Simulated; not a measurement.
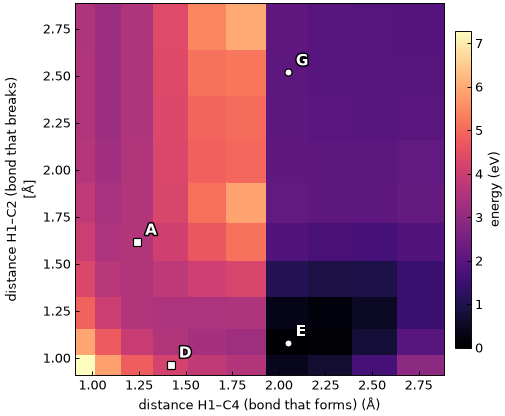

The reacting system C3H2N (fragments C₃H₂N where the first distance is long, CHN + C₂H where the second is long), spin multiplicity 2. The first coordinate is: distance H1–C4 (bond that forms); the second: distance H1–C2 (bond that breaks). Relaxed at each point: all other coordinates. The grid has 10 × 10 points. Points are written as (first, second). Energies: eV, counted from the lowest grid point. Energies and slopes of some neighbouring points disagree (a jump in structure or state, or too coarse a mesh). All numbers below come from an electronic-structure code, UKS PBE0-D4/def2-SVP.

The picture shows one coloured cell a grid point, lettered points.

### Is D the lowest point of the computed grid?

No. D lies 4.16 eV above the lowest grid point, which is at (2.047 Å, 1.078 Å).

### Rank the lettered points by energy, lowest first.

E (0.00 eV), G (2.07 eV), A (3.59 eV), D (4.16 eV).

The run behind this (6 atoms in its input) needed 39 min of wall time on one thread of Arm Neoverse V1. Launch command: `dft run input.yaml --threads 1 --pin off --max-ram 2560MiB --backend cpu --events-out ev --progress --plain --runs-dir out`. The host was shared, and the program was a development build.
